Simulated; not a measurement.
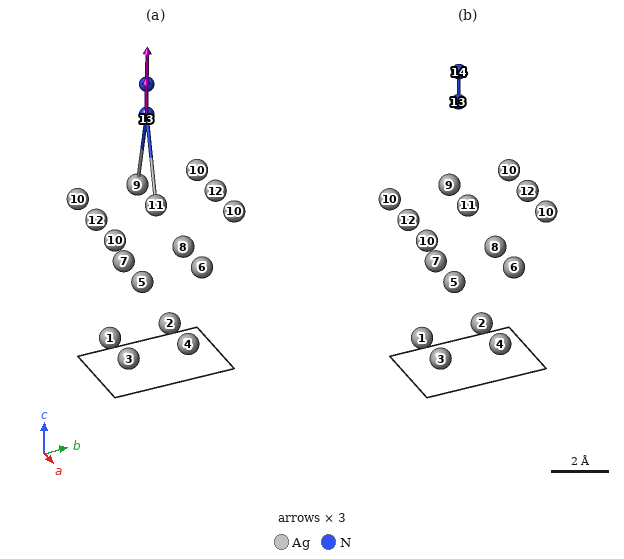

The structure of a slab of composition Ag6N (cut from the Fm-3m phase) before (left) and after (right) a constrained relaxation, at one scale. The purple arrows give the displacements, magnified 3 times.

A ball-and-stick model of the cell of the calculation, outlined in the plane, without the vacuum, seen slightly off an axis.

Case: 1 N2 a cell, upright, over a bridge Ag-Ag site. The slab is the (1 1 1) face of Ag with N2 on it. 4 atoms are held fixed.

Level of theory: DFT PBE+D3(BJ), scalar-relativistic, plane waves, PAW. (plane-wave cutoff 420 eV; k-point mesh 4 × 4 × 1; occupations gaussian; smearing width 0.1 eV; no spin polarisation; dipole correction; atoms relaxed in a fixed cell; force threshold 0.04 eV/Å; at most 100 steps)

Summarise the run.

The largest moves, 0.46 Å, are those of N13 and N14. N14 goes along the normal (+c). By element the largest moves are N 0.46 Å, Ag 0.01 Å. The cell stays as it was. Some distances before and after: Ag11–N13 3.274 → 3.699 Å, Ag1–Ag5 2.894 → 2.890 Å, Ag5–Ag11 2.895 → 2.891 Å. After 4 geometry steps the energy has fallen by 28.6 meV per cell of the calculation. Largest force component: 0.44 eV/Å at the start, 0.012 eV/Å at the end. Cost: 84 s on 4 threads of Intel(R) Xeon(R) Platinum 8259CL CPU @ 2.50GHz (Skylake/Cascade Lake) (shared host), peak memory 2.2 GiB.

Limits of the set-up: the periodic images lie only 5.8 Å apart, so the values are limited by the cell's size.
